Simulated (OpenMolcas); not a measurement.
**One shape, several levels: HF (hydrogen fluoride)**

Aim: a comparison of 6 runs (MP2/def2-SVP, MP2/def2-SVPD, MP2/def2-TZVP, MP2/def2-TZVPD, MP2/def2-TZVPPD, MP2/def2-QZVPPD) of HF (hydrogen fluoride). 

The calculation is run with OpenMolcas 26.06.

**1. The system as given**

HF: 2 atoms, total charge 0, spin state singlet. SMILES: `F`. The shape is that of a PBE0-D4/def2-TZVP optimisation.

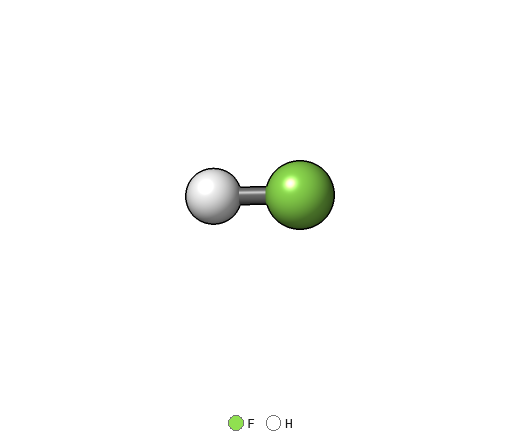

Viewed from a chosen angle; fluorine green, hydrogen white.

**2. The energy at MP2/def2-SVP (run 1)**

File job.inp:

```
&GATEWAY
 BasLib=$CurrDir
 Coord
 2
 angstrom
 F       -0.390000       0.144600      -0.196400
 H        0.390000      -0.144600       0.196400
 Basis=def2-SVP
 Group=NoSym

&SEWARD

&SCF
 PrOrbitals=1 1

&MBPT2
 Frozen=1
```

The basis set def2-SVP is read from a file made from the Basis Set Exchange's data (not shown).

Run with:

```sh
export MOLCAS_MEM=1860
pymolcas job.inp > job.log
```

The program printed:

```text
--- Start Module: gateway ---
[...]
--- Stop Module: gateway /rc=_RC_ALL_IS_WELL_ ---
[...]
      Basis functions           19
[...]
--- Start Module: scf ---
[...]
       Convergence after   9 Iterations
[...]
::    Total SCF energy                                -99.9323638455
[...]
      Total spin, S                                     0.0000000000
[...]
      Total electronic charge=   10.000000
      Total            charge=   -0.000000
[...]
      Dipole Moment (debye):
      Origin of the operator (angstrom)=   -0.3507    0.1300   -0.1766
                   X=  1.6906E+00               Y= -6.2681E-01               Z=  8.5135E-01           Total=  1.9939E+00
      Quadrupole Moment (debye*angstrom):
[...]
--- Stop Module: scf /rc=_RC_ALL_IS_WELL_ ---
--- Start Module: mbpt2 ---
[...]
WARNING!
Default frozen orbitals as non valence orbitals is overwritten by user input.
Default values:   1
[...]
       Reference weight ( Cref**2 )         =        0.96090
::    Total MBPT2 energy                             -100.1319719052
[...]
      Total MBPT2 calculations                           0.03      0.03
--- Stop Module: mbpt2 /rc=_RC_ALL_IS_WELL_ ---
[...]
```

Run time: 1.4 s. Hardware: 1 thread of Arm Neoverse V2, shared host; peak memory 0.37 GiB.

**3. The energy at MP2/def2-SVPD (run 2)**

File job.inp:

```
&GATEWAY
BasLib
$CurrDir
Coord
2
angstrom
F       -0.390000       0.144600      -0.196400
H        0.390000      -0.144600       0.196400
Basis
def2-SVPD
Group
NoSym
&SEWARD
&SCF
PrOrbitals
1 1
&MBPT2
Frozen
1
```

The basis set def2-SVPD is read from a file made from the Basis Set Exchange's data (not shown).

Run with:

```sh
export MOLCAS_MEM=1860
pymolcas job.inp > job.log
```

The program printed:

```text
--- Start Module: gateway ---
[...]
--- Stop Module: gateway /rc=_RC_ALL_IS_WELL_ ---
[...]
      Basis functions           31
[...]
--- Start Module: scf ---
[...]
       Convergence after   9 Iterations
[...]
::    Total SCF energy                                -99.9451127539
[...]
      Total spin, S                                     0.0000000000
[...]
      Total electronic charge=   10.000000
      Total            charge=   -0.000000
[...]
      Dipole Moment (debye):
      Origin of the operator (angstrom)=   -0.3507    0.1300   -0.1766
                   X=  1.6677E+00               Y= -6.1834E-01               Z=  8.3985E-01           Total=  1.9670E+00
      Quadrupole Moment (debye*angstrom):
[...]
--- Stop Module: scf /rc=_RC_ALL_IS_WELL_ ---
--- Start Module: mbpt2 ---
[...]
WARNING!
Default frozen orbitals as non valence orbitals is overwritten by user input.
Default values:   1
[...]
       Reference weight ( Cref**2 )         =        0.95508
::    Total MBPT2 energy                             -100.1582276238
[...]
      Total MBPT2 calculations                           0.04      0.03
--- Stop Module: mbpt2 /rc=_RC_ALL_IS_WELL_ ---
[...]
```

It took 1.4 s on 1 thread of Arm Neoverse V2, shared host; peak memory 0.37 GiB.

Runs 3 to 5 aren't shown in full; the table further down has their settings and results.

**4. The energy at MP2/def2-QZVPPD (run 6)**

File job.input:

```
* FH MP2

&GATEWAY
 BasLib
 $CurrDir
 Coord
 2
 angstrom
 F       -0.390000       0.144600      -0.196400
 H        0.390000      -0.144600       0.196400
 Basis
 def2-QZVPPD
 Group
 NoSym

&SEWARD

&SCF
 PrOrbitals
 1 1

&MBPT2
 Frozen
 1
```

The basis set def2-QZVPPD is read from a file made from the Basis Set Exchange's data (not shown).

Run with:

```sh
export MOLCAS_MEM=1860
pymolcas job.input > job.log
```

The program printed:

```text
--- Start Module: gateway ---
[...]
--- Stop Module: gateway /rc=_RC_ALL_IS_WELL_ ---
[...]
      Basis functions           99
[...]
--- Start Module: scf ---
[...]
       Convergence after   9 Iterations
[...]
::    Total SCF energy                               -100.0702464604
[...]
      Total spin, S                                     0.0000000000
[...]
      Total electronic charge=   10.000000
      Total            charge=   -0.000000
[...]
      Dipole Moment (debye):
      Origin of the operator (angstrom)=   -0.3507    0.1300   -0.1766
                   X=  1.6347E+00               Y= -6.0610E-01               Z=  8.2323E-01           Total=  1.9281E+00
      Quadrupole Moment (debye*angstrom):
[...]
--- Stop Module: scf /rc=_RC_ALL_IS_WELL_ ---
[...]
--- Start Module: mbpt2 ---
[...]
WARNING!
Default frozen orbitals as non valence orbitals is overwritten by user input.
Default values:   1
[...]
       Reference weight ( Cref**2 )         =        0.94994
::    Total MBPT2 energy                             -100.3677161649
[...]
      Total MBPT2 calculations                           0.25      0.27
--- Stop Module: mbpt2 /rc=_RC_ALL_IS_WELL_ ---
[...]
```

Wall time 6.9 s (1 thread of Arm Neoverse V2, shared host); peak memory 0.55 GiB.

**5. All runs side by side**

| run | level | energy (Eh) | dipole moment (D) of the reference | HOMO energy (eV) | LUMO energy (eV) | wall time |
| --- | --- | --- | --- | --- | --- | --- |
| 1 | MP2/def2-SVP | -100.131972 | 1.99 | -17.26 | 4.79 | 1.4 s |
| 2 | MP2/def2-SVPD | -100.158228 | 1.97 | -17.82 | 2.80 | 1.4 s |
| 3 | MP2/def2-TZVP | -100.330340 | 2.02 | -17.61 | 3.50 | 1.5 s |
| 4 | MP2/def2-TZVPD | -100.335410 | 1.93 | -17.69 | 2.29 | 1.7 s |
| 5 | MP2/def2-TZVPPD | -100.339397 | 1.93 | -17.69 | 2.26 | 2 s |
| 6 | MP2/def2-QZVPPD | -100.367716 | 1.93 | -17.69 | 2.22 | 6.9 s |

**6. Results**

| quantity | value |
| --- | --- |
| run 6: total energy | -100.36772 Eh |
| run 6: dipole moment (mean-field density) | 1.93 D |
| run 6: HOMO energy (Hartree–Fock orbitals) | -17.69 eV |
| run 6: LUMO energy (Hartree–Fock orbitals) | 2.22 eV |
| run 6: HOMO–LUMO gap (Hartree–Fock orbitals) | 19.91 eV |
| run 6: correlation energy (1 core orbital frozen) | -297.5 mEh |

What this shows: Over the runs the total energy spans 6.415 eV. All runs together took 15 s, the longest 6.9 s.
